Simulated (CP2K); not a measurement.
# NEXAFS of trimethylsilane from linear-response TDDFT, part 2 of 2

Wanted: line positions and strengths at the C K edge of trimethylsilane.

CP2K 2026.2; core excitations of trimethylsilane by linear-response TDDFT with core-valence separation.

So far. Step 4 (GW2X correction, C K edge): Against PBEh(45%) in aug-pc-1, the leading line moves by +5.80 eV, to 289.49 eV. Step 5 (Another functional, C K edge): Against PBEh(45%) in aug-pc-1, the leading line moves by +4.63 eV, to 288.32 eV; the strength of C1's goes from 0.0342 to 0.0668. The next line of C1 over the strength cut lies 0.81 eV higher, against 0.64.

### 6. GW2X on another functional, C K edge

Level of this step: core excitations by linear-response TDDFT with core-valence separation, all-electron GAPW, PBEh(60%), GW2X correction of the core level (CP2K).

Changed: functional from PBEh(45%) to PBEh(60%) and GW2X switched on. The orbitals of the earlier run with this functional and basis are copied in, so most of the SCF is skipped.

run.inp reads:

```
&GLOBAL
  PROJECT mol
  RUN_TYPE ENERGY
  PRINT_LEVEL LOW
  PREFERRED_DIAG_LIBRARY SCALAPACK
&END GLOBAL
&FORCE_EVAL
  &DFT
    BASIS_SET_FILE_NAME EMSL_BASIS_SETS
    POTENTIAL_FILE_NAME POTENTIAL
    AUTO_BASIS RI_XAS MEDIUM
    CHARGE 0
    &MGRID
      CUTOFF 300
      REL_CUTOFF 50
      NGRIDS 5
    &END MGRID
    &QS
      METHOD GAPW
    &END QS
    &POISSON
      PERIODIC NONE
      PSOLVER WAVELET
    &END POISSON
    &SCF
      SCF_GUESS RESTART
      EPS_SCF 1.0E-07
      MAX_SCF 60
    &END SCF
    &XC
      &XC_FUNCTIONAL
        &HYB_GGA_XC_PBEH
          _BETA 0.60
        &END HYB_GGA_XC_PBEH
      &END XC_FUNCTIONAL
      &HF
        FRACTION 0.6
        &MEMORY
          MAX_MEMORY 6000
        &END MEMORY
      &END HF
    &END XC
    &XAS_TDP
      &DONOR_STATES
        DEFINE_EXCITED BY_INDEX
        ATOM_LIST 1
        STATE_TYPES 1s
        N_SEARCH 8
        LOCALIZE
      &END DONOR_STATES
      TAMM_DANCOFF T
      N_EXCITED 30
      GRID C 150 200
      &KERNEL
        RI_REGION 3
        &XC_FUNCTIONAL
          &HYB_GGA_XC_PBEH
            _BETA 0.60
          &END HYB_GGA_XC_PBEH
        &END XC_FUNCTIONAL
        &EXACT_EXCHANGE
          FRACTION 0.6
        &END EXACT_EXCHANGE
      &END KERNEL
      &GW2X
      &END GW2X
    &END XAS_TDP
    &LOCALIZE
    &END LOCALIZE
  &END DFT
  &SUBSYS
    &CELL
      ABC 13 13 13
      PERIODIC NONE
    &END CELL
    &TOPOLOGY
      &CENTER_COORDINATES
      &END CENTER_COORDINATES
    &END TOPOLOGY
    &COORD
      C     0.178215    1.703663   -0.504388
      Si   -0.113451    0.115515    0.456730
      C    -1.545709   -0.848493   -0.285051
      C     1.444783   -0.934727    0.477628
      H    -0.719042    2.339312   -0.507745
      H     0.440103    1.489875   -1.551598
      H     0.999935    2.289431   -0.067597
      H    -0.464358    0.474149    1.871100
      H    -1.742293   -1.771083    0.279768
      H    -1.331627   -1.133139   -1.326397
      H    -2.470274   -0.253344   -0.285431
      H     1.741721   -1.221985   -0.542264
      H     2.286464   -0.390735    0.930118
      H     1.295535   -1.858439    1.055128
    &END COORD
    &KIND C
      BASIS_SET aug-pc-1
      POTENTIAL ALL
    &END KIND
    &KIND Si
      BASIS_SET aug-pc-1
      POTENTIAL ALL
    &END KIND
    &KIND H
      BASIS_SET aug-pc-1
      POTENTIAL ALL
    &END KIND
  &END SUBSYS
&END FORCE_EVAL
```

Started as:

```bash
$ OMP_NUM_THREADS=2 cp2k.psmp -i run.inp -o run.out
```

Numbers of over 12 decimals in the logs are rounded to 6 here.

Log:

```text
 [... SCF ...]
 Total energy:                                              -409.651920
 [...]
  # Start of calculations for donor state of type 1s for atom   1 of kind C
    The following localized MO(s) have been associated with the donor state(s)
    based on the overlap with the components of a minimal STO basis:
                                             Spin   MO index     overlap(sum)
                                                1          3          0.99520
[...]
4                        0.000001
      Final GW2X shift for this donor MO (eV):   0.426527
    Calculations done:
    First singlet XAS excitation energy (eV):                288.080240
    Ionization potentials for XPS (GW2X):                    290.858621
  !===========================================================================!
  !     End of TDDFPT driven X-rays absorption spectroscopy calculations      !
  !===========================================================================!
 ENERGY| Total FORCE_EVAL ( QS ) energy [hartree]           -408.349098
```

It took 36 s on 2 threads of Arm Neoverse N1, shared host; peak memory 1.9 GiB.

The closing ENERGY line (-408.349 Ha) differs from the SCF total energy (-409.652 Ha); it is printed after the GW2X step and isn't used here.

Against PBEh(45%) in aug-pc-1, the leading line moves by +5.06 eV, to 288.75 eV. The next line of C1 over the strength cut lies 0.81 eV higher, against 0.64.

| atom | GW2X shift (eV) | core ionisation energy (eV) | leading line (eV) | term value (eV) |
| --- | --- | --- | --- | --- |
| C1 | 0.43 | 290.86 | 288.75 | 2.11 |

### 7. Another basis, C K edge

Changed: basis from aug-pc-1 to pc-2.

run.inp reads:

```
&GLOBAL
  PROJECT mol
  RUN_TYPE ENERGY
  PRINT_LEVEL LOW
  PREFERRED_DIAG_LIBRARY SCALAPACK
&END GLOBAL
&FORCE_EVAL
  &DFT
    BASIS_SET_FILE_NAME EMSL_BASIS_SETS
    POTENTIAL_FILE_NAME POTENTIAL
    AUTO_BASIS RI_XAS MEDIUM
    CHARGE 0
    &MGRID
      CUTOFF 300
      REL_CUTOFF 50
      NGRIDS 5
    &END MGRID
    &QS
      METHOD GAPW
    &END QS
    &POISSON
      PERIODIC NONE
      PSOLVER WAVELET
    &END POISSON
    &SCF
      SCF_GUESS ATOMIC
      EPS_SCF 1.0E-07
      MAX_SCF 60
    &END SCF
    &XC
      &XC_FUNCTIONAL
        &HYB_GGA_XC_PBEH
          _BETA 0.45
        &END HYB_GGA_XC_PBEH
      &END XC_FUNCTIONAL
      &HF
        FRACTION 0.45
        &MEMORY
          MAX_MEMORY 6000
        &END MEMORY
      &END HF
    &END XC
    &XAS_TDP
      &DONOR_STATES
        DEFINE_EXCITED BY_INDEX
        ATOM_LIST 1
        STATE_TYPES 1s
        N_SEARCH 8
        LOCALIZE
      &END DONOR_STATES
      TAMM_DANCOFF T
      N_EXCITED 30
      GRID C 150 200
      &KERNEL
        RI_REGION 3
        &XC_FUNCTIONAL
          &HYB_GGA_XC_PBEH
            _BETA 0.45
          &END HYB_GGA_XC_PBEH
        &END XC_FUNCTIONAL
        &EXACT_EXCHANGE
          FRACTION 0.45
        &END EXACT_EXCHANGE
      &END KERNEL
    &END XAS_TDP
    &LOCALIZE
    &END LOCALIZE
  &END DFT
  &SUBSYS
    &CELL
      ABC 13 13 13
      PERIODIC NONE
    &END CELL
    &TOPOLOGY
      &CENTER_COORDINATES
      &END CENTER_COORDINATES
    &END TOPOLOGY
    &COORD
      C     0.178215    1.703663   -0.504388
      Si   -0.113451    0.115515    0.456730
      C    -1.545709   -0.848493   -0.285051
      C     1.444783   -0.934727    0.477628
      H    -0.719042    2.339312   -0.507745
      H     0.440103    1.489875   -1.551598
      H     0.999935    2.289431   -0.067597
      H    -0.464358    0.474149    1.871100
      H    -1.742293   -1.771083    0.279768
      H    -1.331627   -1.133139   -1.326397
      H    -2.470274   -0.253344   -0.285431
      H     1.741721   -1.221985   -0.542264
      H     2.286464   -0.390735    0.930118
      H     1.295535   -1.858439    1.055128
    &END COORD
    &KIND C
      BASIS_SET pc-2
      POTENTIAL ALL
    &END KIND
    &KIND Si
      BASIS_SET pc-2
      POTENTIAL ALL
    &END KIND
    &KIND H
      BASIS_SET pc-2
      POTENTIAL ALL
    &END KIND
  &END SUBSYS
&END FORCE_EVAL
```

Log:

```text
 [... SCF ...]
 Total energy:                                              -409.696696
 [...]
  # Start of calculations for donor state of type 1s for atom   1 of kind C
    The following localized MO(s) have been associated with the donor state(s)
    based on the overlap with the components of a minimal STO basis:
                                             Spin   MO index     overlap(sum)
                                                1          4          0.99832
    The next best overlap for spin 1 is 0.00000 for MO with index    1
    Mulliken population analysis retricted to the associated MO(s) yields:
                                                  Spin  MO index     charge
                                                     1         4      0.999
    Calculations done:
    First singlet XAS excitation energy (eV):                283.240125
  !===========================================================================!
  !     End of TDDFPT driven X-rays absorption spectroscopy calculations      !
  !===========================================================================!
 ENERGY| Total FORCE_EVAL ( QS ) energy [hartree]           -409.696696
```

Wall time 2.5 min (2 threads); peak memory 3 GiB.

Against PBEh(45%) in aug-pc-1, the leading line moves by +0.31 eV, to 284.00 eV; the strength of C1's goes from 0.0342 to 0.0574. The next line of C1 over the strength cut lies 0.46 eV higher, against 0.64.

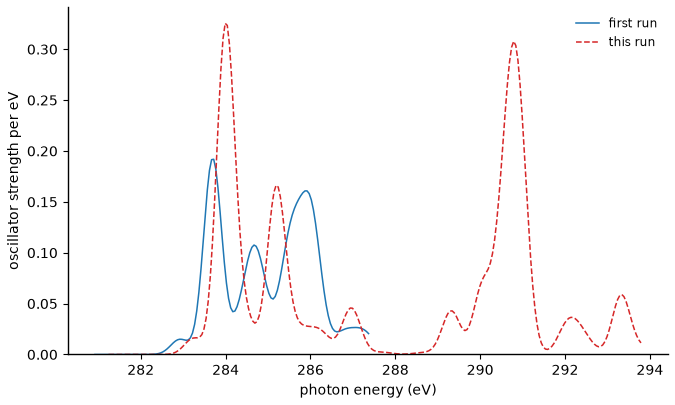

This run beside the first.

### 8. The C K edge level by level

| level | exact exchange (%) | C1 (eV) |
| --- | --- | --- |
| PBEh(45%) | 45 | 283.69* |
| PBEh(60%) | 60 | 288.32* |
| PBEh(45%) + GW2X | 45 | 289.49* |
| PBEh(60%) + GW2X | 60 | 288.75* |

Leading lines; a star marks one with a weaker line over the strength cut below it.

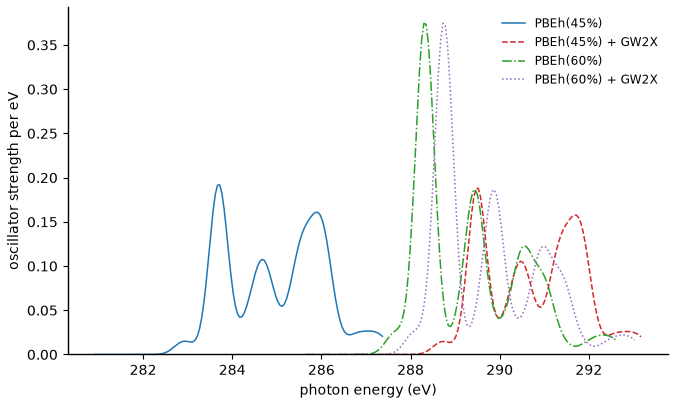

The spectrum at each level.

### 9. Outcome

```
C 1s ionisation energy, PBEh(45%) + GW2X  : C1 290.74 eV
C K edge, leading lines, PBEh(45%) + GW2X : C1 289.49 eV
```

With GW2X the ionisation energy of C1 follows the functional less (290.74 and 290.86 eV) than the term value does (1.25 and 2.11 eV). Lines are vertical, at one geometry, with no vibrational structure. GW2X ionisation energies and lines can be off by 1 to 2 eV either way, and a good line position may hide errors that cancel. These values hold no scalar relativity, about 0.1 eV for C 1s. Rydberg lines, and the discretised continuum above threshold, depend on the basis and the box.

[Banner, clock and machine lines of the logs are left out without a mark of their own.]

[Logs are printed without paths, hosts, clocks, repeated set-up lines and the standing remarks that a program may print on its own settings, such as how far it seeks lower states.]

[Hosts, paths, dates, database ids (printed as entryN), source tags and the programs' standing remarks are cut or masked in the printed files.]
